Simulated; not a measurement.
**Bk: atomic calculation**

The neutral berkelium atom in the configuration [Rn] 5f9 7s2 (high spin). Computed at this level: scalar-relativistic Kohn-Sham, LB94 model potential, spin-polarised, spherical densities, finite nucleus (the in-house radial solver).

**The input**
```
Z 97
configuration [Rn] 5f9 7s2
relativity scalar-relativistic
functional lda,pw
spin polarised
nucleus finite rms 5.8153 fm
c 137.035999084
response adiabatic LDA kernel
```

Energies in input and log are in hartree, lengths in bohr (the nuclear radius in fm).

**Output**
```
1s      1   1.0000       -4867.76952010
2s      1   1.0000        -930.06732912
2p      1   3.0000        -758.02683739
3s      1   1.0000        -239.15664031
3p      1   3.0000        -192.00205502
3d      1   5.0000        -154.24521875
4s      1   1.0000         -62.94305643
4p      1   3.0000         -47.62322634
4d      1   5.0000         -33.27915620
4f      1   7.0000         -18.48908172
5s      1   1.0000         -14.39199186
5p      1   3.0000          -9.49229953
5d      1   5.0000          -4.67847793
5f      1   7.0000          -0.35220143
6s      1   1.0000          -2.23410961
6p      1   3.0000          -1.08678672
7s      1   1.0000          -0.27931329
1s      2   1.0000       -4867.76952101
2s      2   1.0000        -930.06822644
2p      2   3.0000        -758.02761042
3s      2   1.0000        -239.15089196
3p      2   3.0000        -191.99455305
3d      2   5.0000        -154.24041521
4s      2   1.0000         -62.92562481
4p      2   3.0000         -47.61142922
4d      2   5.0000         -33.26909858
4f      2   7.0000         -18.47582611
5s      2   1.0000         -14.39017431
5p      2   3.0000          -9.47670809
5d      2   5.0000          -4.64480452
5f      2   2.0000          -0.29252737
6s      2   1.0000          -2.15754665
6p      2   3.0000          -1.01917613
7s      2   1.0000          -0.25880275
Etot None
Ekin 38639.186496270515
Encl -82043.35896797427
Eh 11875.2904497002
Exc None
err 1.0124854187091436e-08
it 16
```

**Orbitals**

```
orbital  occupation  energy (eV)  ⟨r⟩ (bohr)  outer maximum (bohr)
1s down           1    −132458.8     0.01258               0.00735
  1s up           1    −132458.8     0.01258               0.00735
2s down           1     −25308.4     0.05276                0.0444
  2s up           1     −25308.4     0.05276                0.0444
2p down           3     −20627.0     0.04991                0.0385
  2p up           3     −20627.0     0.04991                0.0385
  3s up           1      −6507.8      0.1363                 0.126
3s down           1      −6507.6      0.1363                 0.126
  3p up           3      −5224.6      0.1417                 0.130
3p down           3      −5224.4      0.1417                 0.130
  3d up           5      −4197.2      0.1292                 0.107
3d down           5      −4197.1      0.1292                 0.107
  4s up           1      −1712.8      0.2939                 0.280
4s down           1      −1712.3      0.2940                 0.280
  4p up           3      −1295.9      0.3188                 0.302
4p down           3      −1295.6      0.3189                 0.302
  4d up           5     −905.572      0.3295                 0.305
4d down           5     −905.298      0.3296                 0.305
  4f up           7     −503.114      0.3206                 0.262
4f down           7     −502.753      0.3208                 0.262
  5s up           1     −391.626      0.5993                 0.572
5s down           1     −391.577      0.5987                 0.572
  5p up           3     −258.299      0.6791                 0.640
5p down           3     −257.874      0.6777                 0.639
  5d up           5     −127.308      0.7896                 0.718
5d down           5     −126.392      0.7867                 0.717
  6s up           1      −60.793       1.320                  1.21
6s down           1      −58.710       1.322                  1.20
  6p up           3      −29.573       1.667                  1.47
6p down           3      −27.733       1.683                  1.47
  5f up           7       −9.584       1.217                 0.897
5f down           2       −7.960       1.223                 0.891
  7s up           1       −7.601       3.634                  3.08
7s down           1       −7.042       3.749                  3.15
```

**Slater integrals of the outer shells (hartree)**

| integral | value |
| --- | --- |
| F0(7s,7s) | 0.2483 |
| F0(7s,5f) | 0.3160 |
| G3(7s,5f) | 0.0191 |
| F0(7s,6p) | 0.3065 |
| G1(7s,6p) | 0.0317 |
| F0(5f,5f) | 0.7547 |
| F2(5f,5f) | 0.3686 |
| F4(5f,5f) | 0.2387 |
| F6(5f,5f) | 0.1746 |
| F0(5f,6p) | 0.6064 |
| F2(5f,6p) | 0.2676 |
| G2(5f,6p) | 0.1808 |
| G4(5f,6p) | 0.1319 |
| F0(6p,6p) | 0.5402 |

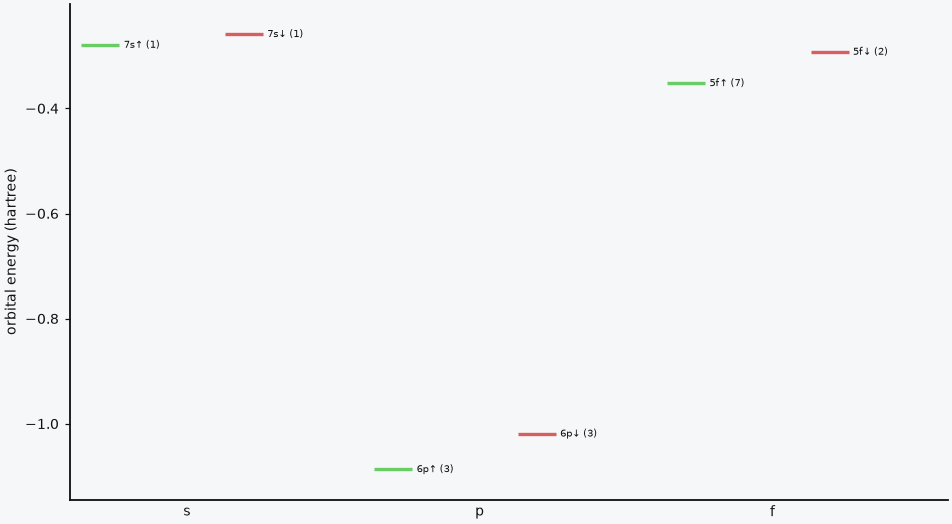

Fig. 1: The outer levels are drawn by angular momentum (occupations in brackets, up spins at the left of each column and down spins at the right). The highest occupied level is 7s down at −0.259 hartree. From the top down the occupied levels run 7s down (−0.259 hartree), 7s up (−0.279 hartree), 5f down (−0.293 hartree), 5f up (−0.352 hartree), 6p down (−1.02 hartree), 6p up (−1.09 hartree). The largest exchange splitting (down less up) among the shells drawn in both spins is that of 6p, 0.0676 hartree. The open 5f shell lies under a filled one.

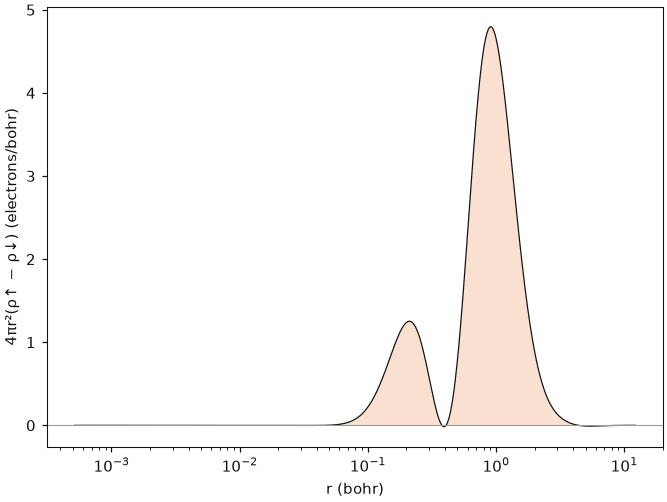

Fig. 2: The radial spin density. The curve integrates to 5 unpaired electrons, held by 5f (+5). Its largest value, 4.80 electrons/bohr, lies near r = 0.91 bohr. Regions of the opposite sign hold 0.026 electrons in all, from the polarisation of filled shells.

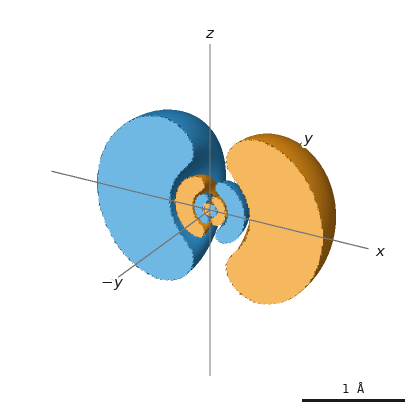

Fig. 3: The 6p(x) orbital of up spin. The radial function comes from the spherical calculation and is multiplied by a real spherical harmonic; the overall sign is chosen so that the largest lobe of P(r) is positive; at the scalar-relativistic level it is the large component. The surface of constant |ψ| that holds about 80 % of the electron is drawn, orange where ψ is positive and blue where it is negative, with the half in front of the xz plane cut away and the cut face painted. It has the nodal plane yz and 4 radial nodes, at r = 0.0553, 0.157, 0.358 and 0.802 bohr. The outermost maximum of P² lies at 1.47 bohr, ⟨r⟩ = 1.67 bohr, 90 % of the charge lies within 2.42 bohr, and the eigenvalue is −29.6 eV, with 3 electrons in the shell for this spin.

**Summary**

| quantity | value |
| --- | --- |
| outcome | converged |
| kinetic energy | 38639.1865 hartree |
| electron–nucleus energy | −82043.3590 hartree |
| Hartree energy | 11875.2904 hartree |
| radius at density 0.001 e/bohr³ | 4.93 bohr |
| SCF iterations | 16 |
| hardware | 1 CPU thread, shared host |
| wall time | 2.2 s |
